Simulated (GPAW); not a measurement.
# Eigenchannels: C₂ chain between two Ir chains

The transmission of a C₂ chain between two Ir chains is taken apart here into eigenchannels, independent ways through the junction (PBE in GPAW, DZP basis). They are numbered by size at each energy, so that one number can stand for different waves at different energies. The atoms stand where they were built, without relaxation. Spin–orbit coupling is left out. Both spins are treated alike.

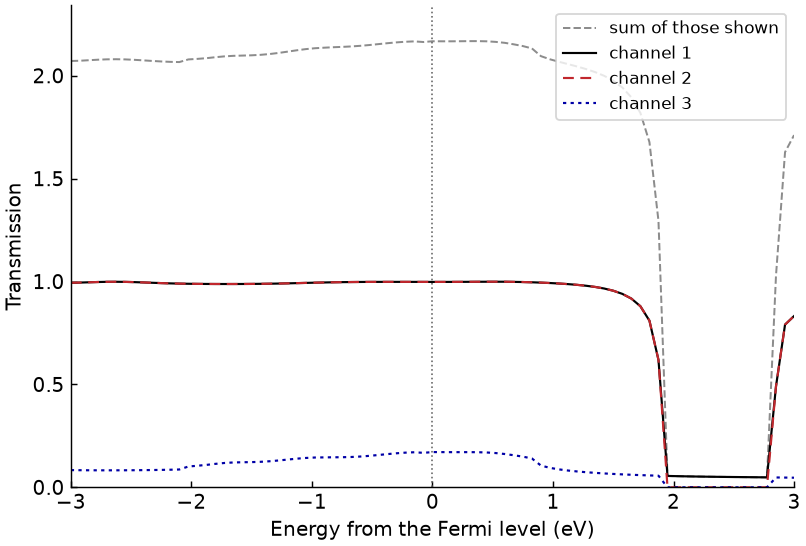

At the Fermi level channel 1, channel 2 and channel 3 pass 1.00, 1.00 and 0.17 of an electron wave for each spin. The leads are straight, evenly spaced chains, which a free chain of such atoms needn't be.

Values given without a source come from calculations.

Run time: 4.5 min on 1 thread of Arm Neoverse V1, shared host (GPAW, transmission, PBE, LCAO, Ir7C, 16 atoms, k-mesh 1×1×3, basis dzp, transverse mesh 1×1).
